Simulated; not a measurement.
# Geometry relaxation of AlNH$_{3}$ (charge +1)

The run: geometry relaxation of AlNH$_{3}$, charge +1. Method and program: wB97X-V/def2-SVP, RKS.

The geometry comes from this level: PBE0-D4/def2-TZVP. Figures and captions count atoms from 1; the log counts them from 0 in places.

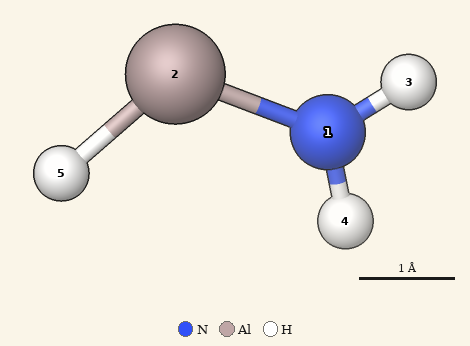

**Figure 1.** The structure as given in the input (ball-and-stick view, seen at a tilt; atoms are numbered from 1 in the order of the input). Sticks mark near contacts.

**The input**
```yaml
crystal:
  periodic: [false, false, false]
  atoms:
    - {symbol: "N", position_ang: [-0.116600, -0.660800, 0.175100]}
    - {symbol: Al, position_ang: [0.836600, 0.833900, 0.120800]}
    - {symbol: H, position_ang: [0.148500, -1.505300, 0.655500]}
    - {symbol: H, position_ang: [-1.010300, -0.782800, -0.277400]}
    - {symbol: H, position_ang: [0.191800, 2.041400, -0.715400]}
basis:
  gaussian:
    orbitals: def2-SVP
total_charge: 1
hamiltonian:
  xc: {name: wB97X-V}
relax: {}
```

Launched with:
```bash
dft run run.yaml --threads 1 --pin off --max-ram 3480MiB --events-out events.jsonl --progress --plain --runs-dir runs
```

**Log**
```
The last accepted step is kept in runs//last_step.txt (removed where the run ends without a failure and the disk answers)
Functional definition: wB97X-V
  name "wB97X-V"
  parameter omega = 0.3/bohr
  parameter cx = 0.167
  parameter cx1 = 0.603
  parameter cx2 = 1.194
  parameter css0 = 0.556
  parameter css1 = -0.257
  parameter cos0 = 1.219
  parameter cos1 = -1.850
  parameter b = 6.0
  parameter c = 0.01
  exchange = spin_sum(e_x_unif_sr(omega)*poly(b97_u_x, 1 - cx, cx1, cx2)) + cx*exact_x_sr(omega) + exact_x_lr(omega)
  correlation = spin_sum(e_c_pw_same_spin*poly(b97_u_same, css0, css1))
      + integral(e_c_pw_opposite_spin*poly(b97_u_opposite, cos0, cos1)) + vv10(b, c)
490 factors; integrals over basis functions are off by at most 3.5e-4 eV
159 factors; integrals over basis functions are off by at most 1.5e-6 eV
mean field evaluation 1: about -8109.3347 eV, gradient 7.9e1 eV
mean field evaluation 2: about -8078.3289 eV, gradient 1.0e2 eV
mean field evaluation 4: about -8122.4534 eV, gradient 3.9e0 eV
mean field evaluation 8: about -8122.5531 eV, gradient 2.1e-1 eV
mean field -8122.55321714 eV, -298.4983250656 hartree, gradient 6.5e-5 eV, S^2 0.000000; 0 other end points of the search recorded, 0 dependent functions left out
the calculation of the forces begins
reference -8122.55321554 eV, -298.4983250067 hartree; 11, 11 occupied and 36, 36 virtual orbitals, 490 factors
relax step   1: F+E_penalty+E_count = -8122.55321714 eV  Δ(F+E_penalty+E_count) = +0.000e0 eV  max|allowed force component| = 2.691e0 eV/Å  Δτ_max = 0.0000 Å  (25 SCF iters, accepted)
these checks for a lower state are left out or cut short: starts, cluster_reference, orbital_swaps, neighbouring_geometries, increment
490 factors; integrals over basis functions are off by at most 3.7e-4 eV
159 factors; integrals over basis functions are off by at most 1.6e-6 eV
mean field evaluation 16: about -8122.9854 eV, gradient 6.5e0 eV
mean field -8123.05619678 eV, -298.5168092265 hartree, gradient 7.3e-5 eV, S^2 0.000000; 0 other end points of the search recorded, 0 dependent functions left out
the calculation of the forces begins
reference -8123.05619516 eV, -298.5168091669 hartree; 11, 11 occupied and 36, 36 virtual orbitals, 490 factors
relax step   2: F+E_penalty+E_count = -8123.05619678 eV  Δ(F+E_penalty+E_count) = -5.030e-1 eV  max|allowed force component| = 1.620e0 eV/Å  Δτ_max = 0.1942 Å  (26 SCF iters, accepted)
these checks for a lower state are left out or cut short: starts, cluster_reference, orbital_swaps, neighbouring_geometries, increment
490 factors; integrals over basis functions are off by at most 3.7e-4 eV
159 factors; integrals over basis functions are off by at most 1.6e-6 eV
mean field -8123.35500583 eV, -298.5277902563 hartree, gradient 2.2e-5 eV, S^2 0.000000; 0 other end points of the search recorded, 0 dependent functions left out
the calculation of the forces begins
reference -8123.35500420 eV, -298.5277901966 hartree; 11, 11 occupied and 36, 36 virtual orbitals, 490 factors
relax step   3: F+E_penalty+E_count = -8123.35500583 eV  Δ(F+E_penalty+E_count) = -2.988e-1 eV  max|allowed force component| = 5.353e-1 eV/Å  Δτ_max = 0.1975 Å  (27 SCF iters, accepted)
these checks for a lower state are left out or cut short: starts, cluster_reference, orbital_swaps, neighbouring_geometries, increment
490 factors; integrals over basis functions are off by at most 3.7e-4 eV
159 factors; integrals over basis functions are off by at most 1.6e-6 eV
mean field evaluation 32: about -8123.4614 eV, gradient 1.2e-4 eV
mean field -8123.46144358 eV, -298.5317017715 hartree, gradient 1.1e-5 eV, S^2 0.000000; 0 other end points of the search recorded, 0 dependent functions left out
the calculation of the forces begins
reference -8123.46144195 eV, -298.5317017117 hartree; 11, 11 occupied and 36, 36 virtual orbitals, 490 factors
relax step   4: F+E_penalty+E_count = -8123.46144358 eV  Δ(F+E_penalty+E_count) = -1.064e-1 eV  max|allowed force component| = 3.065e-1 eV/Å  Δτ_max = 0.1741 Å  (26 SCF iters, accepted)
these checks for a lower state are left out or cut short: starts, cluster_reference, orbital_swaps, neighbouring_geometries, increment
490 factors; integrals over basis functions are off by at most 3.2e-4 eV
159 factors; integrals over basis functions are off by at most 1.6e-6 eV
mean field -8123.50828474 eV, -298.5334231526 hartree, gradient 6.4e-6 eV, S^2 0.000000; 0 other end points of the search recorded, 0 dependent functions left out
the calculation of the forces begins
reference -8123.50828312 eV, -298.5334230929 hartree; 11, 11 occupied and 36, 36 virtual orbitals, 490 factors
relax step   5: F+E_penalty+E_count = -8123.50828474 eV  Δ(F+E_penalty+E_count) = -4.684e-2 eV  max|allowed force component| = 2.013e-1 eV/Å  Δτ_max = 0.1405 Å  (27 SCF iters, accepted)
these checks for a lower state are left out or cut short: starts, cluster_reference, orbital_swaps, neighbouring_geometries, increment
490 factors; integrals over basis functions are off by at most 3.2e-4 eV
159 factors; integrals over basis functions are off by at most 1.5e-6 eV
mean field -8123.50938300 eV, -298.5334635128 hartree, gradient 1.6e-5 eV, S^2 0.000000; 0 other end points of the search recorded, 0 dependent functions left out
the calculation of the forces begins
reference -8123.50938137 eV, -298.5334634531 hartree; 11, 11 occupied and 36, 36 virtual orbitals, 490 factors
relax step   6: F+E_penalty+E_count = -8123.50938300 eV  Δ(F+E_penalty+E_count) = -1.098e-3 eV  max|allowed force component| = 4.756e-2 eV/Å  Δτ_max = 0.0158 Å  (23 SCF iters, accepted)
these checks for a lower state are left out or cut short: starts, cluster_reference, orbital_swaps, neighbouring_geometries, increment
490 factors; integrals over basis functions are off by at most 3.2e-4 eV
159 factors; integrals over basis functions are off by at most 1.6e-6 eV
mean field -8123.50946375 eV, -298.5334664805 hartree, gradient 3.0e-5 eV, S^2 0.000000; 0 other end points of the search recorded, 0 dependent functions left out
the calculation of the forces begins
reference -8123.50946213 eV, -298.5334664207 hartree; 11, 11 occupied and 36, 36 virtual orbitals, 490 factors
relax step   7: F+E_penalty+E_count = -8123.50946375 eV  Δ(F+E_penalty+E_count) = -8.075e-5 eV  max|allowed force component| = 7.128e-3 eV/Å  Δτ_max = 0.0025 Å  (19 SCF iters, accepted)
these checks for a lower state are left out or cut short: starts, cluster_reference, orbital_swaps, neighbouring_geometries, increment
490 factors; integrals over basis functions are off by at most 3.2e-4 eV
159 factors; integrals over basis functions are off by at most 1.6e-6 eV
mean field -8123.50920672 eV, -298.5334570346 hartree, gradient 2.0e-5 eV, S^2 0.000000; 0 other end points of the search recorded, 0 dependent functions left out
the calculation of the forces begins
reference -8123.50920509 eV, -298.5334569748 hartree; 11, 11 occupied and 36, 36 virtual orbitals, 490 factors
relax step   8: F+E_penalty+E_count = -8123.50920672 eV  Δ(F+E_penalty+E_count) = +2.570e-4 eV  max|allowed force component| = 3.033e-2 eV/Å  Δτ_max = 0.0101 Å  (24 SCF iters, rejected (line search))
these checks for a lower state are left out or cut short: starts, cluster_reference, orbital_swaps, neighbouring_geometries, increment
490 factors; integrals over basis functions are off by at most 3.2e-4 eV
159 factors; integrals over basis functions are off by at most 1.6e-6 eV
mean field -8123.50946466 eV, -298.5334665137 hartree, gradient 1.9e-5 eV, S^2 0.000000; 0 other end points of the search recorded, 0 dependent functions left out
the calculation of the forces begins
reference -8123.50946303 eV, -298.5334664539 hartree; 11, 11 occupied and 36, 36 virtual orbitals, 490 factors
relax step   9: F+E_penalty+E_count = -8123.50946466 eV  Δ(F+E_penalty+E_count) = -9.037e-7 eV  max|allowed force component| = 3.844e-3 eV/Å  Δτ_max = 0.0011 Å  (18 SCF iters, accepted)
490 factors; integrals over basis functions are off by at most 3.2e-4 eV
159 factors; integrals over basis functions are off by at most 1.6e-6 eV
mean field evaluation 64: about -8123.3717 eV, gradient 6.9e0 eV
```

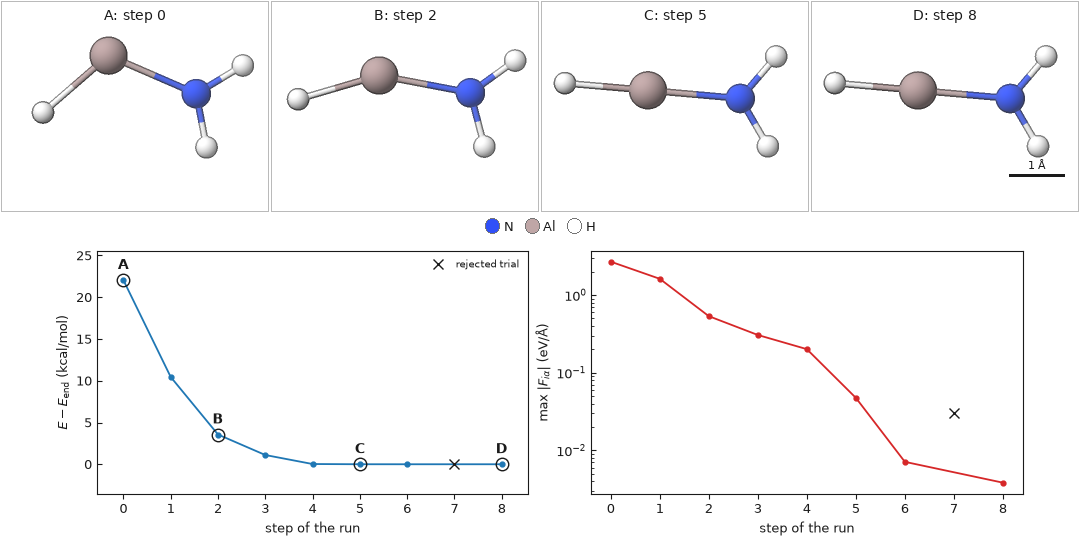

**Figure 2.** Frames of the relaxation (ball-and-stick view, seen on its broad side) above the curves, on which the letters mark them (the first geometry is step 0 here and step 1 in the log).

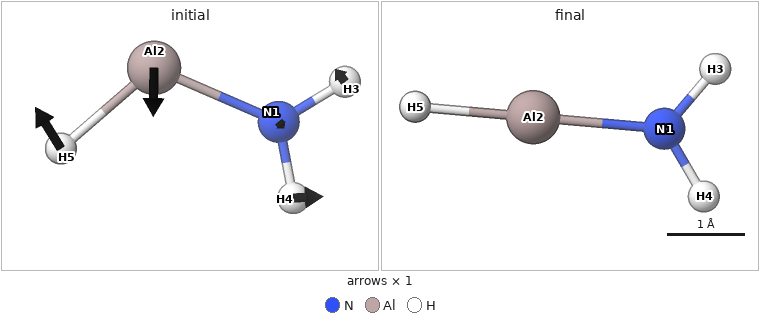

**Figure 3.** Before (left) and after (right) the relaxation, at one scale (ball-and-stick view, seen on its broad side). The black arrows give the displacements, at true length. The energy falls by 22.1 kcal/mol in 8 geometry steps. Largest force component: 2.7 eV/Å at the start, 0.0038 eV/Å at the end. The line search rejected the trial step at point 7 (counted from 0) and went back. The largest moves after the best rigid fit, 0.64 Å, are those of Al2 and H5. By element the largest moves are Al 0.64 Å, H 0.64 Å, N 0.12 Å. Among the contacts that change: Al2–H5 1.604 → 1.547 Å, N1–Al2 1.774 → 1.718 Å, N1–H3 1.007 → 1.021 Å. Among the angles that change: N1–Al2–H5 115.7° → 180.0°. (Atoms are counted from 1 in the order of the input.)

```
mean field -8123.50946466 eV, -298.5334665137 hartree, gradient 1.9e-5 eV, S^2 0.000000; 1 other end points of the search recorded, 0 dependent functions left out
the calculation of the forces begins
reference -8123.50946303 eV, -298.5334664539 hartree; 11, 11 occupied and 36, 36 virtual orbitals, 490 factors
Total energy: -8123.50946303 eV, -298.5334664539 hartree
Atom 0 at    -0.203671    -0.726223     0.151979 Å, force    -0.003393    -0.002033    -0.000910 eV/Å
Atom 1 at     0.278732     0.882410    -0.210394 Å, force     0.000335     0.000738    -0.000860 eV/Å
Atom 2 at     0.330943    -1.391397     0.712887 Å, force     0.003844    -0.002244     0.003106 eV/Å
Atom 3 at    -1.069988    -1.168778    -0.159038 Å, force    -0.000653     0.002544    -0.001295 eV/Å
Atom 4 at     0.713984     2.330388    -0.536835 Å, force    -0.000133     0.000995    -0.000041 eV/Å
Dipole moment:     0.075912     0.253808    -0.057044 e Å
```

**Trajectory as extended XYZ (Å, eV, eV/Å), 9 frames, from step=1 to step=9**
```
5
Properties=species:S:1:pos:R:3:forces:R:3 step=1 energy=-8122.55322
N    -0.1166   -0.6608    0.1751    2.1466   0.9843   0.8145
Al    0.8366    0.8339    0.1208   -2.6913  -0.7510  -1.2116
H     0.1485   -1.5053    0.6555   -0.0233  -0.6115   0.2277
H    -1.0103   -0.7828   -0.2774   -0.5141   0.2121  -0.3712
H     0.1918    2.0414   -0.7154    1.0821   0.1662   0.5407
5
Properties=species:S:1:pos:R:3:forces:R:3 step=2 energy=-8123.05620
N    -0.1163   -0.7064    0.1931    1.0746   0.6585   0.3426
Al    0.6884    0.8385    0.0360   -1.6200  -0.3989  -0.7503
H     0.1795   -1.5421    0.6874   -0.0331  -0.1980   0.0594
H    -1.0202   -0.8517   -0.2558   -0.1192   0.0240  -0.0761
H     0.3185    2.1880   -0.7021    0.6977  -0.0855   0.4244
5
Properties=species:S:1:pos:R:3:forces:R:3 step=3 energy=-8123.35501
N    -0.1175   -0.7338    0.2033    0.1522   0.1682   0.0187
Al    0.5171    0.8443   -0.0622   -0.5353   0.1328  -0.3520
H     0.2202   -1.5497    0.7131   -0.0309   0.0421  -0.0337
H    -1.0272   -0.9225   -0.2319    0.0833  -0.1770   0.1164
H     0.4575    2.2881   -0.6637    0.3307  -0.1662   0.2506
5
Properties=species:S:1:pos:R:3:forces:R:3 step=4 energy=-8123.46144
N    -0.1364   -0.7449    0.1965   -0.2903   0.2446  -0.2564
Al    0.3703    0.8663   -0.1532   -0.0313   0.0625  -0.0426
H     0.2654   -1.5196    0.7269    0.0414   0.1423  -0.0336
H    -1.0440   -1.0245   -0.2009    0.2341  -0.1430   0.1864
H     0.5947    2.3491   -0.6107    0.0461  -0.3065   0.1463
5
Properties=species:S:1:pos:R:3:forces:R:3 step=5 energy=-8123.50828
N    -0.1972   -0.7268    0.1557   -0.0219  -0.0742   0.0176
Al    0.2883    0.8786   -0.2036    0.0503   0.2013  -0.0519
H     0.3219   -1.4056    0.7135    0.0469   0.0066   0.0235
H    -1.0663   -1.1575   -0.1613   -0.0517  -0.0102  -0.0250
H     0.7033    2.3377   -0.5457   -0.0236  -0.1235   0.0358
5
Properties=species:S:1:pos:R:3:forces:R:3 step=6 energy=-8123.50938
N    -0.2028   -0.7259    0.1524   -0.0015  -0.0052   0.0012
Al    0.2802    0.8827   -0.2100   -0.0147  -0.0469   0.0101
H     0.3306   -1.3924    0.7132   -0.0026   0.0044  -0.0032
H    -1.0698   -1.1663   -0.1599    0.0035   0.0001   0.0020
H     0.7118    2.3283   -0.5371    0.0153   0.0476  -0.0101
5
Properties=species:S:1:pos:R:3:forces:R:3 step=7 energy=-8123.50946
N    -0.2032   -0.7266    0.1519   -0.0053   0.0048  -0.0029
Al    0.2792    0.8820   -0.2104    0.0016   0.0044  -0.0011
H     0.3309   -1.3917    0.7132    0.0030  -0.0071   0.0037
H    -1.0702   -1.1677   -0.1593    0.0003  -0.0028   0.0006
H     0.7133    2.3303   -0.5369    0.0004   0.0008  -0.0002
5
Properties=species:S:1:pos:R:3:forces:R:3 step=8 energy=-8123.50921 accepted=F
N    -0.2081   -0.7233    0.1601    0.0172  -0.0164  -0.0303
Al    0.2779    0.8829   -0.2085    0.0001   0.0074   0.0015
H     0.3331   -1.3933    0.7093   -0.0093   0.0075   0.0106
H    -1.0680   -1.1698   -0.1630   -0.0044   0.0066   0.0137
H     0.7150    2.3299   -0.5393   -0.0037  -0.0052   0.0045
5
Properties=species:S:1:pos:R:3:forces:R:3 step=9 energy=-8123.50947
N    -0.2037   -0.7262    0.1520   -0.0034  -0.0020  -0.0009
Al    0.2787    0.8824   -0.2104    0.0003   0.0007  -0.0009
H     0.3309   -1.3914    0.7129    0.0038  -0.0022   0.0031
H    -1.0700   -1.1688   -0.1590   -0.0007   0.0025  -0.0013
H     0.7140    2.3304   -0.5368   -0.0001   0.0010   0.0000
```

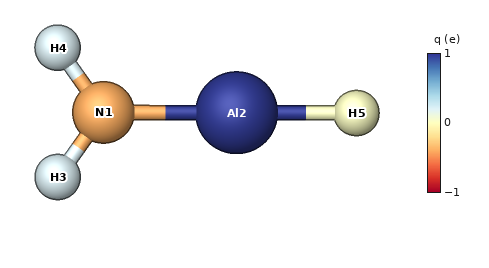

**Figure 4.** Mulliken charges, as the colour of each atom (ball-and-stick view, seen on its broad side; atoms are numbered from 1 in the order of the input). By element: N −0.39, Al +0.97 and H +0.02 to +0.20 e.

**Key numbers**

| quantity | value |
| --- | --- |
| outcome | converged |
| total energy | −298.533466 hartree |
| basis functions | 47 |
| largest force | 0.005 eV/Å |
| SCF solution under orbital rotations | stable |
| hardware | 1 thread of Arm Neoverse V2, 112 GiB of memory available, shared host |
| wall time | 28 s |
| peak memory | 0.13 GiB |
